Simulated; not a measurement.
# Simulated STM of Cu(211), part 3 of 3

Aim: Tersoff-Hamann images and vacuum spectra of Cu(211).

Plane-wave DFT, r2SCAN, built-in PAW (the session's first sound run).

So far, work function, upper face (eV): step 2 (relaxing the slab, r2SCAN) 4.53; step 3 (band densities for the images, r2SCAN) 4.55; step 4 (another functional: hamiltonian.xc = "rpbe") 4.38.

## 5. Another functional: hamiltonian.xc = "pbe"

This step: plane-wave DFT, PBE, built-in PAW; Tersoff-Hamann images, but for the change named below.

The geometry is kept and the functional is PBE; other changes against the main runs: but for the change named below files and cutoff 500 → 420.

input.yaml

```yaml
crystal:
  lattice:
    - [2.55265548, 0.0, 0.0]
    - [0.0, 6.25270342, 0.0]
    - [0.0, 0.0, 25.8426579714]
  atoms:
    - { symbol: Cu, position: [0.5, 0.0, 0.3289135355] }
    - { symbol: Cu, position: [0.0, 0.66666667, 0.3574279462] }
    - { symbol: Cu, position: [0.5, 0.33333333, 0.385942357] }
    - { symbol: Cu, position: [0.0, 0.0, 0.4144567677] }
    - { symbol: Cu, position: [0.5, 0.6631823462, 0.4415989745] }
    - { symbol: Cu, position: [0.0, 0.3310457879, 0.4701656974] }
    - { symbol: Cu, position: [0.5, -0.0032685115, 0.4975835956] }
    - { symbol: Cu, position: [0.0, 0.6631235676, 0.5261332552] }
    - { symbol: Cu, position: [0.5, 0.33224107, 0.5539223009] }
    - { symbol: Cu, position: [0.0, -0.0063517403, 0.5807109945] }
    - { symbol: Cu, position: [0.5, 0.6646967732, 0.6119013946] }
    - { symbol: Cu, position: [0.0, 0.3357961743, 0.6368575378] }
    - { symbol: Cu, position: [0.5, 0.0107449947, 0.6605481925] }
kpoints:
  mp_grid: { grid: [24, 10, 1] }
hamiltonian:
  xc: pbe
scf:
  occupations: { method: fermi_dirac, width: 0.05 }
  convergence: { dr2_threshold: 1.0e-09 }
  n_extra_bands: 26
efield:
  axis: 3
  dipole_correction: true
  ramp_position: 0.97
  ramp_width: 0.06
output:
  band_densities: [{ e_range: [-1.0, 0] }, { e_range: [0, 1.0] }]
  write_potential: true
  write_density: true
  volumetric_format: npy
```

The run is started by

```
> dft run input.yaml --threads 4 --pin off --max-ram 12288MiB --backend cpu --events-out ev --progress --plain --runs-dir out
```

Numbers of over 12 decimals in the logs are rounded to 6 here.

The program printed:

```text
[...]
Crystal: 13 atoms, lattice volume = 412.475 Å³
Basis set: ecut = 420 eV, 8123 PW (Γ)
Bands: 150, of which v1, the nominal top of the filled ones, is band 124 counted from 1 (123 counted from 0)
Symmetry: 2 space group operations
[...]
k-points: 78 of 240 (time reversal used)
[...]
SCF iter   1: F=—  HF=-86124.123058 eV  |F-HF|=—  |Δ(HF+E_count)|=         —  Δρ=1.44e-3  dr2=8.64e-2  ethr=1.77e-3  p=-0.004 e·Å  D=-1.75e-3 V/Å  ΔV_dip=0.05 eV  dr2_dipole=1.02e-2  V_vac-E_F(+/−)=4.45/4.40 eV  ⟨swp⟩=7.1  Hψ=48331  notcnv=0  defer=735
[...]
SCF iter  13: F=-86124.135148 eV  HF=-86124.135148 eV  |F-HF|=1.59e-9  |Δ(HF+E_count)|=   6.98e-9  Δρ=3.38e-7  dr2=3.21e-10  ethr=1.00e-12  p=-0.004 e·Å  D=-1.62e-3 V/Å  ΔV_dip=0.04 eV  dr2_dipole=1.18e-11  V_vac-E_F(+/−)=4.55/4.51 eV  ⟨swp⟩=14.5  Hψ=50483  notcnv=0
SCF 1 converged in 13 iterations: F = -86124.135148 eV  dr2 = 3.21e-10
[...]
SCF converged after 13 iterations
Free energy (F): -86124.135148 eV
[...]
Internal energy: -86124.101663 eV  (E = F + TS)
E sigma→0 (E₀):  -86124.118406 eV
Entropy (-TS):   -0.033485 eV (-2.576 meV/atom)
Fermi energy:    3.430478 eV
Dipole field:    D = -0.001614 V/Å  (p = -0.003680 e·Å, saw-weighted, corrected)
Work function:   Φ+ = 4.5495 eV   Φ− = 4.5078 eV
[...]
--- Band table (eV; the first three rows and the last of 78) ---
  k-point 0: bands = [... 120 lower, 1.9754, 2.0687, 2.0790, 2.3175, 2.3425, 2.8147, 3.2811, 3.5602, ... 22 higher]
  k-point 1: bands = [... 120 lower, 1.9757, 2.0554, 2.0638, 2.0749, 2.6031, 2.7414, 3.1603, 3.9747, ... 22 higher]
  k-point 2: bands = [... 120 lower, 1.9765, 2.0507, 2.0645, 2.1177, 2.2676, 3.0872, 3.3470, 3.5205, ... 22 higher]
  k-point 77: bands = [... 120 lower, 3.4799, 3.6977, 3.7123, 4.0464, 4.2532, 4.7796, 5.3757, 6.2073, ... 22 higher]
--- Band densities, each state counted as filled ---
  window                                       electrons  max residual (eV)  cut levels
  e_range: [-1, 0]                              4.383333             9.9e-7           0
  e_range: [0, 1]                               4.041667             4.7e-4           0
```

It took 5.1 min on 4 threads of Arm Neoverse V1, shared host; peak memory 4.8 GiB; 20 min of CPU time.

Numbers from this step:

| Item | Value |
| --- | --- |
| energy at zero smearing | -86124.1184 eV |
| work function, upper face | 4.550 eV |
| work function, lower face | 4.508 eV |
| dipole along the normal | -0.003680 e·Å |
| decay constant at -1 V | 1.164 Å⁻¹ |
| decay constant at +1 V | 1.096 Å⁻¹ |
| step between the vacuum levels | 0.04172 eV |

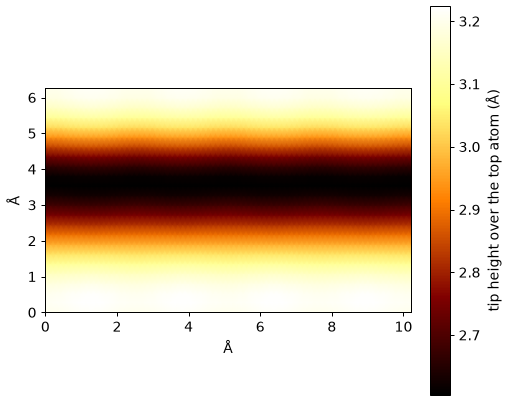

Tip height over the top atom over a1 and a2. Constant current at the density 1.362e-04 e/Å^3, sample bias -1 V. The cell is repeated, with its origin at the lower left corner.

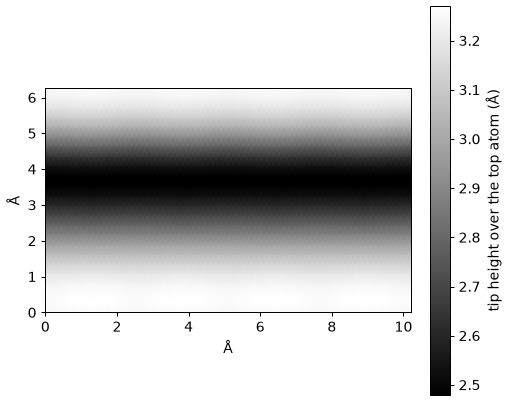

Tip height over the top atom over a1 and a2. Constant current at the density 2.636e-04 e/Å^3, sample bias +1 V. The cell is repeated, with its origin at the lower left corner.

The work function comes to 4.55 eV, -0.00 eV from the first level.

## 6. Varying the input

This step: plane-wave DFT, r2SCAN, built-in PAW; Tersoff-Hamann images.

A run with a changed input: it repeats the earlier run that gave the images with kpoints.mp_grid.grid from [24, 10, 1] to [6, 3, 1]; its output block differs too.

Changes to input.yaml since step 5:

```diff
@@ -20,5 +20,5 @@
 kpoints:
-  mp_grid: { grid: [24, 10, 1] }
+  mp_grid: { grid: [6, 3, 1] }
 hamiltonian:
-  xc: pbe
+  xc: r2scan
 scf:
```

The program printed:

```text
[...]
Crystal: 13 atoms, lattice volume = 412.475 Å³
Basis set: ecut = 500 eV, 10553 PW (Γ), exchange–correlation on 80×192×768 points (64 copies of the dense FFT grid, shifted against one another)
Bands: 150, of which v1, the nominal top of the filled ones, is band 124 counted from 1 (123 counted from 0)
Symmetry: 2 space group operations
[...]
k-points: 8 of 18 (time reversal used)
[...]
SCF iter   1: F=—  HF=-86202.510127 eV  |F-HF|=—  |Δ(HF+E_count)|=         —  Δρ=2.53e-2  dr2=1.59e0  dr2_τ=1.21e-2  ethr=1.77e-3  p=-0.004 e·Å  D=-1.75e-3 V/Å  ΔV_dip=0.05 eV  dr2_dipole=5.21e-3  V_vac-E_F(+/−)=4.74/4.69 eV  ⟨swp⟩=7.4  Hψ=4970  notcnv=0  defer=60
[...]
SCF iter  19: F=-86202.287476 eV  HF=-86202.287476 eV  |F-HF|=8.29e-10  |Δ(HF+E_count)|=  4.95e-10  Δρ=2.80e-7  dr2=3.91e-10  dr2_τ=8.94e-13  ethr=1.00e-12  p=-0.004 e·Å  D=-1.82e-3 V/Å  ΔV_dip=0.05 eV  dr2_dipole=6.66e-13  V_vac-E_F(+/−)=4.48/4.43 eV  ⟨swp⟩=4.8  Hψ=3247  notcnv=0
SCF 1 converged in 19 iterations: F = -86202.287476 eV  dr2 = 3.91e-10
[...]
SCF converged after 19 iterations
[...]
Free energy (F): -86202.287476 eV
[...]
Internal energy: -86202.246369 eV  (E = F + TS)
E sigma→0 (E₀):  -86202.266922 eV
Entropy (-TS):   -0.041107 eV (-3.162 meV/atom)
Fermi energy:    3.418506 eV
Dipole field:    D = -0.001821 V/Å  (p = -0.004151 e·Å, saw-weighted, corrected)
Work function:   Φ+ = 4.4794 eV   Φ− = 4.4324 eV
[...]
--- Band table (eV; the first three rows and the last of 8) ---
  k-point 0: bands = [... 120 lower, 1.7781, 1.8605, 1.8795, 2.1851, 2.2196, 2.7190, 3.2101, 3.4928, ... 22 higher]
  k-point 1: bands = [... 120 lower, 1.7737, 1.7835, 1.8227, 1.8451, 2.5502, 2.7937, 3.1734, 3.8942, ... 22 higher]
  k-point 2: bands = [... 120 lower, 2.1506, 2.1886, 2.3765, 2.7966, 2.8077, 3.4475, 3.9368, 4.2820, ... 22 higher]
  k-point 7: bands = [... 120 lower, 3.4110, 3.9291, 3.9343, 4.1466, 4.3063, 4.7878, 5.3889, 6.2082, ... 22 higher]
--- Band densities, each state counted as filled ---
  window                                       electrons  max residual (eV)  cut levels
  e_range: [-1, 0]                              3.777778             1.7e-6           0
  e_range: [0, 1]                               4.888889             4.0e-4           0
```

It took 83 s on 4 threads; peak memory 2.4 GiB; 5.2 min of CPU time.

```
                                  quantity   this run  earlier run  difference
            work function, upper face (eV)      4.479        4.553      -0.074
            work function, lower face (eV)      4.432        4.502      -0.070
             dipole along the normal (e·Å)  -0.004151    -0.004469      3.2e-4
              decay constant at -1 V (Å⁻¹)      1.188        1.188     -1.3e-4
corrugation at -1 V, setpoint from 3 Å (Å)     0.6556       0.5680       0.088
              decay constant at +1 V (Å⁻¹)      1.104        1.118      -0.014
corrugation at +1 V, setpoint from 3 Å (Å)     0.7203       0.7223     -0.0020
```

What moves beyond 0.01 in its unit (for the dipole 0.5 % and 5e-5 e·Å, for corrugations under 0.1 Å a tenth of their size): corrugation at -1 V, setpoint from 3 Å (+0.0876 Å), work function, upper face (-0.0736 eV), work function, lower face (-0.07 eV), dipole along the normal (+0.000317 e·Å) and decay constant at +1 V (-0.0142 Å⁻¹).

The change shows in the results, which are not taken further.

## 7. Varying the input

Another changed input: it repeats the earlier run that gave the images with crystal.symmetry to detect: false, scf.occupations.method from fermi_dirac to gaussian and scf.occupations.width from 0.05 to 0.1; its output block differs too.

Changes to input.yaml since step 6:

```diff
@@ -19,4 +19,5 @@
     - { symbol: Cu, position: [0.5, 0.0107449947, 0.6605481925] }
+  symmetry: { detect: false }
 kpoints:
-  mp_grid: { grid: [6, 3, 1] }
+  mp_grid: { grid: [24, 10, 1] }
 hamiltonian:
@@ -24,3 +25,3 @@
 scf:
-  occupations: { method: fermi_dirac, width: 0.05 }
+  occupations: { method: gaussian, width: 0.1 }
   convergence: { dr2_threshold: 1.0e-09 }
```

The program printed:

```text
[...]
Crystal: 13 atoms, lattice volume = 412.475 Å³
Basis set: ecut = 500 eV, 10553 PW (Γ), exchange–correlation on 80×192×768 points (64 copies of the dense FFT grid, shifted against one another)
Bands: 150, of which v1, the nominal top of the filled ones, is band 124 counted from 1 (123 counted from 0)
Symmetry: 1 space group operations
k-points: 122 of 240 (time reversal used)
[...]
SCF iter   1: F=—  HF=-86202.672253 eV  |F-HF|=—  |Δ(HF+E_count)|=         —  Δρ=2.59e-2  dr2=1.59e0  dr2_τ=1.22e-2  ethr=1.77e-3  p=-0.004 e·Å  D=-1.75e-3 V/Å  ΔV_dip=0.05 eV  dr2_dipole=4.16e-3  V_vac-E_F(+/−)=4.78/4.74 eV  ⟨swp⟩=7.1  Hψ=75526  notcnv=0  defer=1266
[...]
SCF iter  19: F=-86202.438512 eV  HF=-86202.438512 eV  |F-HF|=1.16e-9  |Δ(HF+E_count)|=  4.37e-10  Δρ=2.12e-7  dr2=8.54e-10  dr2_τ=7.14e-13  ethr=1.00e-12  p=-0.005 e·Å  D=-1.98e-3 V/Å  ΔV_dip=0.05 eV  dr2_dipole=8.86e-11  V_vac-E_F(+/−)=4.55/4.50 eV  ⟨swp⟩=4.9  Hψ=45087  notcnv=0
SCF 1 converged in 19 iterations: F = -86202.438512 eV  dr2 = 8.54e-10
[...]
SCF converged after 19 iterations
[...]
Free energy (F): -86202.438512 eV
[...]
Internal energy: -86202.419034 eV  (E = F + TS)
E sigma→0 (E₀):  -86202.428773 eV
Entropy (-TS):   -0.019478 eV (-1.498 meV/atom)
Fermi energy:    3.351745 eV
Dipole field:    D = -0.001971 V/Å  (p = -0.004493 e·Å, saw-weighted, corrected)
Work function:   Φ+ = 4.5538 eV   Φ− = 4.5029 eV
[...]
--- Band table (eV; the first three rows and the last of 122) ---
  k-point 0: bands = [... 120 lower, 1.7948, 1.8921, 1.9044, 2.1807, 2.2074, 2.7159, 3.2016, 3.4954, ... 22 higher]
  k-point 1: bands = [... 120 lower, 1.7953, 1.8872, 1.9002, 1.9068, 2.4881, 2.6253, 3.0845, 3.9338, ... 22 higher]
  k-point 2: bands = [... 120 lower, 1.7965, 1.8744, 1.8891, 1.9725, 2.1323, 3.0025, 3.2670, 3.4554, ... 22 higher]
  k-point 121: bands = [... 120 lower, 3.3958, 3.6243, 3.6442, 3.9839, 4.2095, 4.7540, 5.3881, 6.2519, ... 22 higher]
--- Band densities, each state counted as filled ---
  window                                       electrons  max residual (eV)  cut levels
  e_range: [-1, 0]                              4.266667             1.8e-6           0
  e_range: [0, 1]                               3.875000             3.9e-4           0
```

The job ended after 18 min (4 threads; peak memory 9.3 GiB; 74 min of CPU time).

Numbers from this step:

```yaml
energy_at_zero_smearing: -86202.4288 eV
work_function_upper_face: 4.554 eV
work_function_lower_face: 4.503 eV
dipole_along_the_normal: -0.004493 e·Å
decay_constant_at_minus_1_v: 1.188 Å⁻¹
decay_constant_at_plus_1_v: 1.118 Å⁻¹
step_between_the_vacuum_levels: 0.05093 eV
```

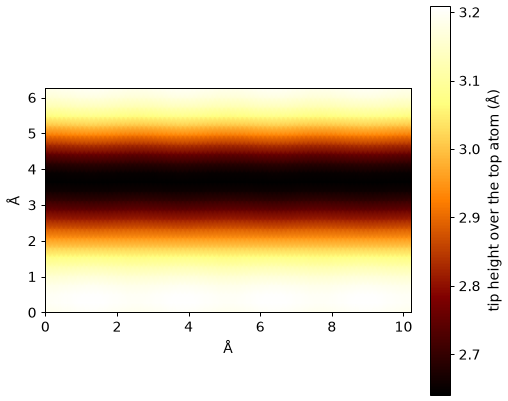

Tip height over the top atom over a1 and a2. Constant current at the density 1.279e-04 e/Å^3, sample bias -1 V. The cell is repeated, with its origin at the lower left corner.

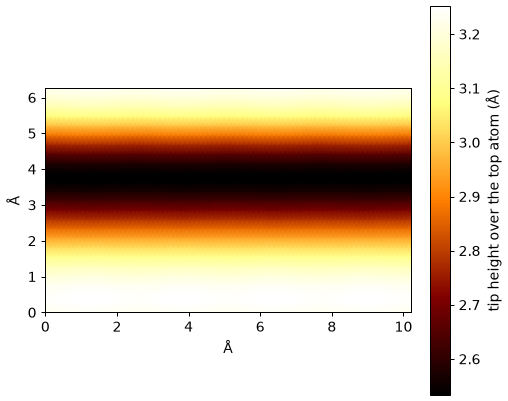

Tip height over the top atom over a1 and a2. Constant current at the density 2.411e-04 e/Å^3, sample bias +1 V. The cell is repeated, with its origin at the lower left corner.

```
                                  quantity   this run  earlier run  difference
            work function, upper face (eV)      4.554        4.553      8.1e-4
            work function, lower face (eV)      4.503        4.502      5.4e-4
             dipole along the normal (e·Å)  -0.004493    -0.004469     -2.4e-5
              decay constant at -1 V (Å⁻¹)      1.188        1.188     -3.5e-5
corrugation at -1 V, setpoint from 3 Å (Å)     0.5680       0.5680     -2.2e-5
              decay constant at +1 V (Å⁻¹)      1.118        1.118     -1.5e-5
corrugation at +1 V, setpoint from 3 Å (Å)     0.7223       0.7223     -7.2e-5
```

Nothing in the table moves by 0.01 in its unit (for the dipole 0.5 % and 5e-5 e·Å).

## 8. What came out

| Item | Value |
| --- | --- |
| work function | 4.55 eV |
| filled states, sample bias -0.3 V, setpoint the mean density at 3 Å | corrugation 0.60 Å, highest over Cu |
| filled states, sample bias -0.3 V, setpoint the mean density at 4.5 Å | corrugation 0.36 Å, highest over Cu |
| filled states, sample bias -1 V, setpoint the mean density at 3 Å | corrugation 0.57 Å, highest over Cu |
| filled states, sample bias -1 V, setpoint the mean density at 4.5 Å | corrugation 0.35 Å, highest over Cu |
| filled states, sample bias -2 V, setpoint the mean density at 3 Å | corrugation 0.65 Å, highest over Cu |
| filled states, sample bias -2 V, setpoint the mean density at 4.5 Å | corrugation 0.40 Å, highest over Cu |
| empty states, sample bias +0.3 V, setpoint the mean density at 3 Å | corrugation 0.67 Å, highest over Cu |
| empty states, sample bias +0.3 V, setpoint the mean density at 4.5 Å | corrugation 0.48 Å, highest over Cu |
| empty states, sample bias +1 V, setpoint the mean density at 3 Å | corrugation 0.72 Å, highest over Cu |
| empty states, sample bias +1 V, setpoint the mean density at 4.5 Å | corrugation 0.54 Å, highest over Cu |
| empty states, sample bias +2 V, setpoint the mean density at 3 Å | corrugation 0.84 Å, highest over Cu |
| empty states, sample bias +2 V, setpoint the mean density at 4.5 Å | corrugation 0.60 Å, highest over Cu |

**Reading.** The bright spots lie over Cu in the filled states and over Cu in the empty states, with corrugations from 0.35 to 0.84 Å. Between 3 and 5 Å the density falls as exp(−2κz) with κ from 1.01 to 1.24 Å⁻¹, so the current drops by a factor of 7.5 to 12 per ångström. On this stepped face the corrugation is mostly the profile of the step. The Tersoff-Hamann model takes an s-wave tip and leaves out forces between tip and sample. The in-plane cell was held at the value typed in, not relaxed.

[Logs are printed without paths, hosts, clocks, repeated set-up lines and the standing remarks that a program may print on its own settings, such as how far it seeks lower states.]

[Hosts, paths, dates, database ids (printed as entryN), source tags and the programs' standing remarks are cut or masked in the printed files.]
